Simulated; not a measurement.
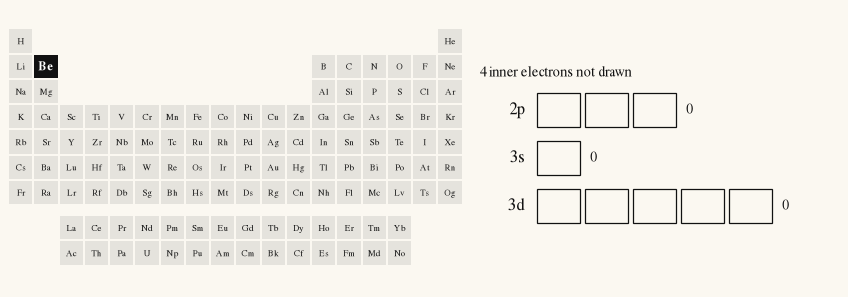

Figure 1. Left, the place of beryllium in the periodic table; right, the outer shells as the input fills them: a box for each of the 2l + 1 orbitals, shaded by the share of the shell that is filled, with the electron count at the right.

**Run report: Be, atomic calculation**

- system: a free Be atom in the configuration [He] 2s2.
- method: scalar-relativistic Kohn-Sham, LDA (Slater exchange, VWN5 correlation), spin-unpolarised, spherical densities, finite nucleus (the in-house radial solver)

Key numbers:

```
                       quantity                      value
                        outcome                  converged
                   total energy         −14.450037 hartree
                 kinetic energy          14.317483 hartree
        electron–nucleus energy         −33.368997 hartree
                 Hartree energy           7.116965 hartree
    exchange–correlation energy          −2.515489 hartree
radius at density 0.001 e/bohr³                  4.15 bohr
                 SCF iterations                         13
                       hardware  1 CPU thread, shared host
                      wall time                      2.9 s
```

Input file:
```
Z 4
configuration [He] 2s2 2p0 3s0 3d0
relativity scalar-relativistic
functional lda,vwn5
spin unpolarised
nucleus finite rms 2.519 fm
c 137.035999084
```

Energies in input and log are in hartree, lengths in bohr (the nuclear radius in fm).

Output:
```
1s      1   2.0000          -3.85704086
2s      1   2.0000          -0.20577651
2p      1   0.0000          -0.07713804
3s      1   0.0000          -0.00126158
3d      1   0.0000           0.00150606
Etot -14.450037484011098
Ekin 14.317482934917063
Encl -33.368996815311974
Eh 7.116965087912879
Exc -2.515488691529067
err 1.1007390090822428e-10
it 13
```

Orbitals:

| orbital | occupation | energy (eV) | ⟨r⟩ (bohr) | outer maximum (bohr) |
| --- | --- | --- | --- | --- |
| 1s | 2 | −104.955 | 0.4250 | 0.269 |
| 2s | 2 | −5.599 | 2.619 | 2.04 |
| 2p | 0 | −2.099 | 3.186 | 2.28 |

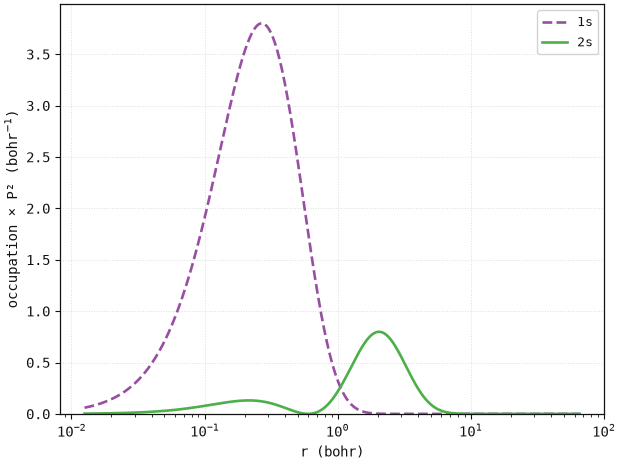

Figure 2. The radial probability densities P² of 1s and 2s, each times its occupation. 1s: outer maximum at 0.269 bohr, ⟨r⟩ = 0.425 bohr, 0 nodes, eigenvalue −105.0 eV; 2s: outer maximum at 2.04 bohr, ⟨r⟩ = 2.62 bohr, 1 node, eigenvalue −5.60 eV.

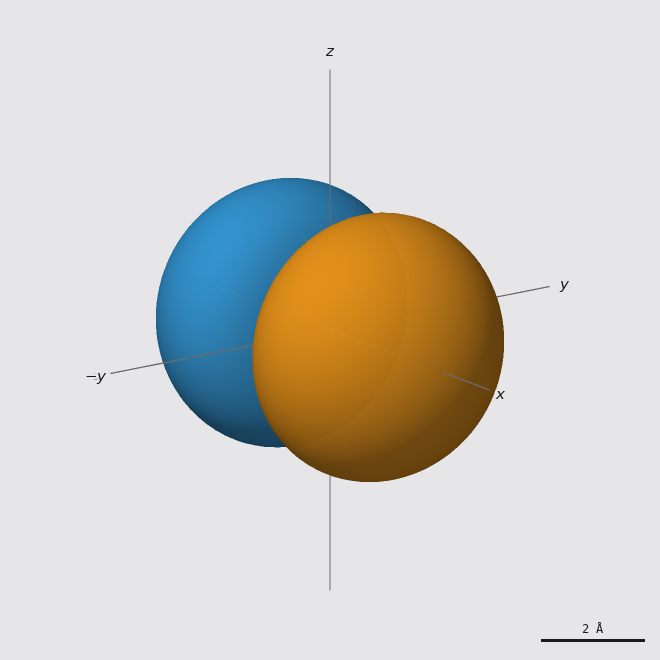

Figure 3. The 2p(x) orbital. The surface of constant |ψ| that holds about 95 % of the electron is drawn, orange where ψ is positive and blue where it is negative. The radial function comes from the spherical calculation and is multiplied by a real spherical harmonic; the overall sign is chosen so that the largest lobe of P(r) is positive; at the scalar-relativistic level it is the large component. It has the nodal plane yz and no radial node. The maximum of P² lies at 2.28 bohr, ⟨r⟩ = 3.19 bohr, 90 % of the charge lies within 5.40 bohr, and the eigenvalue is −2.10 eV (the orbital is empty).
